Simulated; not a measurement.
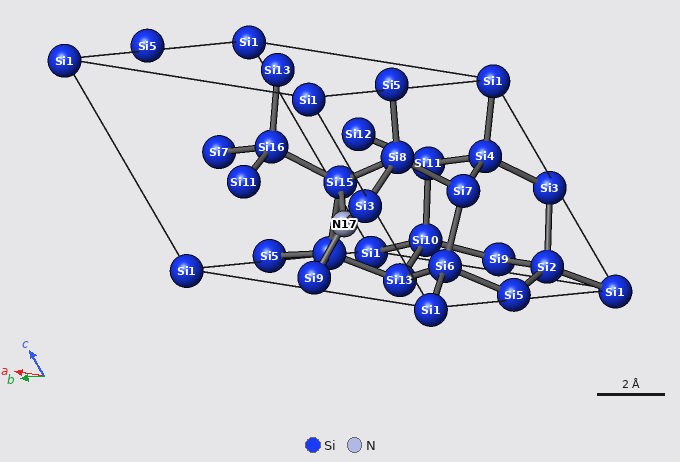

Figure 1. The starting structure (ball-and-stick view of the cell of the calculation, seen at an oblique angle; atoms are numbered from 1 in the order of the input). An atom can appear more than once, as a periodic image.

Molecular dynamics of Si16N (part 1 of 3)

Si16N (defect cell, 17 atoms in the cell), computed with DFT PBEsol, scalar-relativistic, plane waves, PAW, PAW set soft_1, spin-polarised.

It belongs to a series of runs on one base structure; here: dynamics from the start. Figures and captions count atoms from 1; the log counts them from 0 in places.

Input file:
```yaml
accuracy: low
crystal:
  lattice:
    - [0.0, 5.43, 5.43]
    - [5.43, 0.0, 5.43]
    - [5.43, 5.43, 0.0]
  atoms:
    - { symbol: Si, position: [-0.00639488, 0.01395117, -0.00624259] }
    - { symbol: Si, position: [0.10466418, 0.16325538, 0.10441961] }
    - { symbol: Si, position: [0.05531204, -0.02800425, 0.47198476] }
    - { symbol: Si, position: [0.1323341, 0.12087606, 0.6209238] }
    - { symbol: Si, position: [0.01708155, 0.51752007, 0.01785731] }
    - { symbol: Si, position: [0.14205544, 0.64230371, 0.14247749] }
    - { symbol: Si, position: [-0.00636438, 0.49373449, 0.5141383] }
    - { symbol: Si, position: [0.1046099, 0.60448865, 0.66349234] }
    - { symbol: Si, position: [0.47207463, -0.02791762, 0.05505392] }
    - { symbol: Si, position: [0.62077041, 0.12085475, 0.13238934] }
    - { symbol: Si, position: [0.50751147, 0.00753341, 0.50753679] }
    - { symbol: Si, position: [0.63428775, 0.13403123, 0.63383383] }
    - { symbol: Si, position: [0.5136856, 0.49365553, -0.0062908] }
    - { symbol: Si, position: [0.66293776, 0.6045946, 0.10447201] }
    - { symbol: Si, position: [0.47203667, 0.5551659, 0.47203392] }
    - { symbol: Si, position: [0.62077823, 0.63237209, 0.6209105] }
    - { symbol: "N", position: [0.32540412, 0.82535142, 0.32531157] }
magnetization:
  spin_polarized: true
basis:
  ecutwfc: 420.0
kpoints:
  mp_grid: { grid: [2, 2, 2] }
hamiltonian:
  xc: pbesol
  pseudopotentials: { kind: paw, paw: { folder: soft_1 } }
scf:
  occupations: { method: fermi_dirac, width: 0.02 }
  lower_state_search: "off"
md:
  timestep: 1.5
  n_steps: 130
  ensemble: nve
  temperature: 3000.0
  initial_velocities: maxwell_boltzmann
  seed: 889661
```

Hardware: 1 thread of Arm Neoverse V2, 24 GiB of memory available, shared host.

Run as:
```bash
dft run input.yaml --threads 1 --pin off --max-ram 3072MiB --backend cpu --events-out ev --progress --plain --runs-dir out
```

Output:
```
Warning: md: disabling space-group detection — thermal motion breaks the input geometry's symmetry, so no spatial operation reduces the k-mesh or symmetrises the density; time reversal is kept, so that k and −k are solved as one point where they differ and the mesh holds both, and exact exchange and, on two spinor components, a DFT+U term hold to it where the run has them: on two components no moment then forms, and a state that bears one, which a typed moment (crystal.atoms[].spin; refused beside efield: under a hybrid functional) reaches, can lie lower, under hf by electronvolts; crystal.symmetry.detect: false (a key that needs symmetry detection or time reversal refuses this as the deck is read) with time_reversal: false beside it drops time reversal too
Warning: [file] the record states the generating functional pbe (its physics header spells it `PBE`), which answers neither for hamiltonian.xc's functional nor for the pbesol family's — results may be inconsistent (PPs are generated against a specific XC)
Warning: [file] the record states the generating functional pbe (its physics header spells it `PBE`), which answers neither for hamiltonian.xc's functional nor for the pbesol family's — results may be inconsistent (PPs are generated against a specific XC)
Engine: dft, aarch64-unknown-linux-gnu
Pseudopotentials: kind: paw
Pseudopotential: Si, paw, valence charge 4, recommended cutoff 420 eV (normal), [file]
Pseudopotential: N, paw, valence charge 5, recommended cutoff 420 eV (normal), [file]
Functional definition: PBEsol
  exchange = pbesol_x
  correlation = pbesol_c
Crystal: 17 atoms, lattice volume = 320.206 Å³
Basis set: ecut = 420 eV, 6231 PW (Γ), exchange–correlation on 108×108×108 points (8 copies of the dense FFT grid, shifted against one another)
Bands: 52, of which v1, the nominal top of the filled ones, is band 35 counted from 1 (34 counted from 0)
Symmetry: 1 space group operations
k-points: 8
Non-local potential: Si, projectors of the file, l = 0: 2, l = 1: 2, l = 2: 1
Non-local potential: N, projectors of the file, l = 0: 2, l = 1: 2, l = 2: 1
PAW form: soft (Blöchl's): semilocal exchange-correlation on the pseudo side does not see the compensation charge
PAW frozen core: Si, regenerated for the run's functional, and the local potential with it (the file was generated under x = pbe(κ = 0.804, μ = 0.2195149727645171), c = pbe(β = 0.06672455060314922))
PAW frozen core: N, regenerated for the run's functional, and the local potential with it (the file was generated under x = pbe(κ = 0.804, μ = 0.2195149727645171), c = pbe(β = 0.06672455060314922))
PAW one-centre angular grid: Si, 110 points (default); XC on 64 Gauss nodes
PAW one-centre angular grid: N, 110 points (default); XC on 64 Gauss nodes
Initial density: superposition of atomic densities (chi_scale 0.1, normalization cell, long waves kept (reshape's long-wave potential 0.28 eV rms))
Initial wavefunctions: pseudopotential atomic-orbital guess
Functional: x = pbesol(κ = 0.804, μ = 0.12345679012345678), c = pbesol(β = 0.046)
SCF iter   1: F=—  HF=-10320.826302 eV  |F-HF|=—  |Δ(HF+E_count)|=         —  Δρ=2.31e-2 (↑2.31e-2 ↓2.31e-2)  dr2=7.52e0  dr2_m=0.00e0  M=0.000 μB ∫|m|=0.000 μB  β_m=0.30  ethr=3.10e-3  ⟨swp⟩=9.2  Hψ=2400  notcnv=0  defer=16
preconditioner: auto → Resta (q_TF=auto, 2.112 Å⁻¹)  ε∞=5.4  [insulator: Δε(μ)=0.370 eV  Ē_g=8.230 eV  σ=0.020 eV  W_gap=0.69  n_scr=58 (ndim 8)  ℏωp=17.2 eV  f_vac=0.000  D(μ)=8.91/eV (n_scr^D=58)  ε∞_Penn≈5.4]
spin=Collinear: Resta preconditioning applied to the charge; magnetization (m = ρ↑ − ρ↓) channel mixes plain (no charge-response kernel on spin).
SCF iter   2: F=—  HF=-10319.805181 eV  |F-HF|=—  |Δ(HF+E_count)|=    1.02e0  Δρ=1.68e-2 (↑1.68e-2 ↓1.68e-2)  dr2=3.67e0  dr2_m=0.00e0  M=0.000 μB ∫|m|=0.000 μB  β_m=0.65  ethr=3.10e-3  ⟨swp⟩=2.8  Hψ=546  notcnv=0  defer=47
SCF iter   3: F=—  HF=-10318.985722 eV  |F-HF|=—  |Δ(HF+E_count)|=   8.19e-1  Δρ=8.04e-3 (↑8.04e-3 ↓8.04e-3)  dr2=1.16e0  dr2_m=0.00e0  M=0.000 μB ∫|m|=0.000 μB  β_m=0.54  ethr=3.10e-3  ⟨swp⟩=2.9  Hψ=727  notcnv=0  defer=47
SCF iter   4: F=—  HF=-10309.737273 eV  |F-HF|=—  |Δ(HF+E_count)|=    9.25e0  Δρ=2.03e-2 (↑1.70e-2 ↓2.03e-2)  dr2=9.51e-1  dr2_m=9.37e-1  M=9.136 μB ∫|m|=9.136 μB  ethr=1.69e-3  ⟨swp⟩=3.0  Hψ=776  notcnv=0  defer=70
Mixer restart at iter 4: flushing history
SCF iter   5: F=—  HF=-10317.455928 eV  |F-HF|=—  |Δ(HF+E_count)|=         —  Δρ=1.66e-2 (↑1.60e-2 ↓1.66e-2)  dr2=3.13e-2  dr2_m=7.77e-1  M=0.505 μB ∫|m|=0.662 μB  β_m=0.54  ethr=1.38e-3  ⟨swp⟩=4.2  Hψ=1440  notcnv=0  defer=123
SCF iter   6: F=—  HF=-10318.472221 eV  |F-HF|=—  |Δ(HF+E_count)|=    1.02e0  Δρ=8.33e-3 (↑8.13e-3 ↓8.33e-3)  dr2=8.12e-3  dr2_m=1.98e-1  M=0.250 μB ∫|m|=0.386 μB  β_m=0.77  ethr=4.53e-5  ⟨swp⟩=3.3  Hψ=1686  notcnv=0  defer=119
SCF iter   7: F=—  HF=-10318.795443 eV  |F-HF|=—  |Δ(HF+E_count)|=   3.23e-1  Δρ=8.83e-4 (↑5.29e-4 ↓8.83e-4)  dr2=4.97e-3  dr2_m=7.59e-4  M=0.101 μB ∫|m|=0.129 μB  β_m=0.75  ethr=1.18e-5  ⟨swp⟩=3.6  Hψ=1832  notcnv=0  defer=119
Mixer restart at iter 7: flushing history
SCF iter   8: F=—  HF=-10318.796359 eV  |F-HF|=—  |Δ(HF+E_count)|=         —  Δρ=3.37e-4 (↑3.37e-4 ↓3.37e-4)  dr2=2.08e-3  dr2_m=0.00e0  M=0.000 μB ∫|m|=0.000 μB  β_m=0.75  ethr=7.20e-6  ⟨swp⟩=5.0  Hψ=1078  notcnv=0  defer=61
SCF iter   9: F=—  HF=-10318.796574 eV  |F-HF|=—  |Δ(HF+E_count)|=   2.14e-4  Δρ=3.90e-4 (↑3.90e-4 ↓3.90e-4)  dr2=2.73e-3  dr2_m=0.00e0  M=0.000 μB ∫|m|=0.000 μB  β_m=0.51  ethr=3.01e-6  ⟨swp⟩=2.1  Hψ=815  notcnv=0  defer=56
SCF iter  10: F=—  HF=-10318.796095 eV  |F-HF|=—  |Δ(HF+E_count)|=   4.78e-4  Δρ=5.20e-5 (↑5.20e-5 ↓5.20e-5)  dr2=5.31e-5  dr2_m=0.00e0  M=0.000 μB ∫|m|=0.000 μB  β_m=0.78  ethr=3.01e-6  ⟨swp⟩=2.0  Hψ=624  notcnv=0  defer=56
SCF iter  11: F=—  HF=-10318.796097 eV  |F-HF|=—  |Δ(HF+E_count)|=   1.14e-6  Δρ=6.06e-6 (↑6.06e-6 ↓6.06e-6)  dr2=9.78e-7  dr2_m=0.00e0  M=0.000 μB ∫|m|=0.000 μB  β_m=0.79  ethr=7.70e-8  ⟨swp⟩=2.8  Hψ=616  notcnv=0  defer=56
SCF iter  12: F=-10318.796097 eV  HF=-10318.796097 eV  |F-HF|=1.07e-8  |Δ(HF+E_count)|=   2.84e-7  Δρ=1.49e-6 (↑1.49e-6 ↓1.49e-6)  dr2=4.01e-8  dr2_m=0.00e0  M=0.000 μB ∫|m|=0.000 μB  ethr=1.45e-10  ⟨swp⟩=3.2  Hψ=1476  notcnv=0
SCF 1 converged in 12 iterations: F = -10318.796097 eV  dr2 = 4.01e-8
  greatest PAW one-centre occupation: 0.816 electrons in one spin orbital (limit 2), on the N atom at site 16 (counted from 0), in its partial waves of l = 0
md step     0: t =     0.00 fs  T =  3000.0 K  F+E_penalty+E_count = -10318.79609686 eV  E_kin = 6.204480 eV  conserved = -10312.59161691 eV  (12 SCF iters)
Initial density: handed on by an earlier stage of this run
Initial wavefunctions: those handed on with the density
iter 1 solved again at ethr=4.11e-5 eV; its pass at ethr=3.10e-3 eV (dr2=2.84e-2 eV) is discarded
SCF iter   1: F=—  HF=-10318.738341 eV  |F-HF|=—  |Δ(HF+E_count)|=         —  Δρ=1.32e-3 (↑1.32e-3 ↓1.32e-3)  dr2=3.43e-2  dr2_m=0.00e0  M=0.000 μB ∫|m|=0.000 μB  β_m=0.30  ethr=4.11e-5  ⟨swp⟩=7.8  Hψ=2180  notcnv=0  defer=5
preconditioner: auto → Resta (q_TF=auto, 2.112 Å⁻¹)  ε∞=5.5  [insulator: Δε(μ)=0.420 eV  Ē_g=8.155 eV  σ=0.020 eV  W_gap=0.51  n_scr=58 (ndim 8)  ℏωp=17.2 eV  f_vac=0.000  D(μ)=8.00/eV (n_scr^D=58)  ε∞_Penn≈5.5]
spin=Collinear: Resta preconditioning applied to the charge; magnetization (m = ρ↑ − ρ↓) channel mixes plain (no charge-response kernel on spin).
SCF iter   2: F=—  HF=-10318.733132 eV  |F-HF|=—  |Δ(HF+E_count)|=   5.21e-3  Δρ=8.86e-4 (↑8.86e-4 ↓8.86e-4)  dr2=1.27e-2  dr2_m=0.00e0  M=0.000 μB ∫|m|=0.000 μB  β_m=0.54  ethr=4.11e-5  ⟨swp⟩=1.6  Hψ=425  notcnv=0
SCF iter   3: F=—  HF=-10318.730270 eV  |F-HF|=—  |Δ(HF+E_count)|=   2.86e-3  Δρ=2.75e-4 (↑2.75e-4 ↓2.75e-4)  dr2=1.07e-3  dr2_m=0.00e0  M=0.000 μB ∫|m|=0.000 μB  β_m=0.52  ethr=1.84e-5  ⟨swp⟩=4.4  Hψ=751  notcnv=0  defer=1
SCF iter   4: F=—  HF=-10318.730146 eV  |F-HF|=—  |Δ(HF+E_count)|=   1.23e-4  Δρ=1.01e-4 (↑1.01e-4 ↓1.01e-4)  dr2=1.39e-4  dr2_m=0.00e0  M=0.000 μB ∫|m|=0.000 μB  β_m=0.60  ethr=1.55e-6  ⟨swp⟩=2.0  Hψ=692  notcnv=0
SCF iter   5: F=—  HF=-10318.730131 eV  |F-HF|=—  |Δ(HF+E_count)|=   1.51e-5  Δρ=2.81e-5 (↑2.81e-5 ↓2.81e-5)  dr2=1.09e-5  dr2_m=0.00e0  M=0.000 μB ∫|m|=0.000 μB  β_m=0.70  ethr=2.02e-7  ⟨swp⟩=1.9  Hψ=593  notcnv=0
SCF iter   6: F=—  HF=-10318.730093 eV  |F-HF|=—  |Δ(HF+E_count)|=   3.84e-5  Δρ=5.67e-6 (↑5.67e-6 ↓5.67e-6)  dr2=5.55e-7  dr2_m=0.00e0  M=0.000 μB ∫|m|=0.000 μB  β_m=0.85  ethr=1.58e-8  ⟨swp⟩=2.2  Hψ=616  notcnv=0
SCF iter   7: F=-10318.730093 eV  HF=-10318.730093 eV  |F-HF|=2.00e-8  |Δ(HF+E_count)|=   1.65e-7  Δρ=1.19e-6 (↑1.19e-6 ↓1.19e-6)  dr2=4.86e-8  dr2_m=0.00e0  M=0.000 μB ∫|m|=0.000 μB  ethr=1.45e-10  ⟨swp⟩=4.1  Hψ=1260  notcnv=0
SCF 2 converged in 7 iterations: F = -10318.730093 eV  dr2 = 4.86e-8
md step     1: t =     1.50 fs  T =  2968.3 K  F+E_penalty+E_count = -10318.73009310 eV  E_kin = 6.138985 eV  conserved = -10312.59110768 eV  (7 SCF iters)
[... from here on the SCF iterations and repeated set-up lines of each step are left out, up to the last step ...]
md step     2: t =     3.00 fs  T =  2876.3 K  F+E_penalty+E_count = -10318.53865618 eV  E_kin = 5.948661 eV  conserved = -10312.58999556 eV  (7 SCF iters)
md step     3: t =     4.50 fs  T =  2731.2 K  F+E_penalty+E_count = -10318.23737161 eV  E_kin = 5.648595 eV  conserved = -10312.58877620 eV  (7 SCF iters)
md step     4: t =     6.00 fs  T =  2542.8 K  F+E_penalty+E_count = -10317.84609730 eV  E_kin = 5.258900 eV  conserved = -10312.58719763 eV  (7 SCF iters)
md step     5: t =     7.50 fs  T =  2323.5 K  F+E_penalty+E_count = -10317.39047758 eV  E_kin = 4.805442 eV  conserved = -10312.58503529 eV  (7 SCF iters)
md step     6: t =     9.00 fs  T =  2091.1 K  F+E_penalty+E_count = -10316.90599090 eV  E_kin = 4.324762 eV  conserved = -10312.58122889 eV  (7 SCF iters)
md step     7: t =    10.50 fs  T =  1865.3 K  F+E_penalty+E_count = -10316.43790843 eV  E_kin = 3.857780 eV  conserved = -10312.58012825 eV  (7 SCF iters)
md step     8: t =    12.00 fs  T =  1659.9 K  F+E_penalty+E_count = -10316.01170472 eV  E_kin = 3.432876 eV  conserved = -10312.57882868 eV  (7 SCF iters)
md step     9: t =    13.50 fs  T =  1485.1 K  F+E_penalty+E_count = -10315.64886438 eV  E_kin = 3.071451 eV  conserved = -10312.57741376 eV  (7 SCF iters)
md step    10: t =    15.00 fs  T =  1350.9 K  F+E_penalty+E_count = -10315.37045746 eV  E_kin = 2.793827 eV  conserved = -10312.57663083 eV  (7 SCF iters)
md step    11: t =    16.50 fs  T =  1262.7 K  F+E_penalty+E_count = -10315.18797881 eV  E_kin = 2.611376 eV  conserved = -10312.57660316 eV  (7 SCF iters)
md step    12: t =    18.00 fs  T =  1220.5 K  F+E_penalty+E_count = -10315.10136205 eV  E_kin = 2.524107 eV  conserved = -10312.57725474 eV  (7 SCF iters)
md step    13: t =    19.50 fs  T =  1219.4 K  F+E_penalty+E_count = -10315.10029018 eV  E_kin = 2.521940 eV  conserved = -10312.57835034 eV  (6 SCF iters)
md step    14: t =    21.00 fs  T =  1251.5 K  F+E_penalty+E_count = -10315.16779235 eV  E_kin = 2.588231 eV  conserved = -10312.57956119 eV  (6 SCF iters)
md step    15: t =    22.50 fs  T =  1307.5 K  F+E_penalty+E_count = -10315.28482947 eV  E_kin = 2.704189 eV  conserved = -10312.58064003 eV  (6 SCF iters)
md step    16: t =    24.00 fs  T =  1379.1 K  F+E_penalty+E_count = -10315.43369269 eV  E_kin = 2.852152 eV  conserved = -10312.58154037 eV  (7 SCF iters)
md step    17: t =    25.50 fs  T =  1458.7 K  F+E_penalty+E_count = -10315.59918804 eV  E_kin = 3.016928 eV  conserved = -10312.58226045 eV  (7 SCF iters)
md step    18: t =    27.00 fs  T =  1540.5 K  F+E_penalty+E_count = -10315.76886679 eV  E_kin = 3.186049 eV  conserved = -10312.58281753 eV  (7 SCF iters)
md step    19: t =    28.50 fs  T =  1619.6 K  F+E_penalty+E_count = -10315.93285838 eV  E_kin = 3.349618 eV  conserved = -10312.58324053 eV  (7 SCF iters)
md step    20: t =    30.00 fs  T =  1692.3 K  F+E_penalty+E_count = -10316.08349964 eV  E_kin = 3.499945 eV  conserved = -10312.58355441 eV  (7 SCF iters)
md step    21: t =    31.50 fs  T =  1755.8 K  F+E_penalty+E_count = -10316.21496228 eV  E_kin = 3.631182 eV  conserved = -10312.58378026 eV  (7 SCF iters)
md step    22: t =    33.00 fs  T =  1807.9 K  F+E_penalty+E_count = -10316.32290691 eV  E_kin = 3.738957 eV  conserved = -10312.58394977 eV  (7 SCF iters)
md step    23: t =    34.50 fs  T =  1847.0 K  F+E_penalty+E_count = -10316.40404648 eV  E_kin = 3.819940 eV  conserved = -10312.58410656 eV  (7 SCF iters)
md step    24: t =    36.00 fs  T =  1871.9 K  F+E_penalty+E_count = -10316.45564429 eV  E_kin = 3.871374 eV  conserved = -10312.58427039 eV  (7 SCF iters)
```

Cost: the PBEsol dynamics run behind this (17 atoms in its input) needed 13 min on one thread of Arm Neoverse V2. The machine was shared, so the time is rough. The program was a development build.
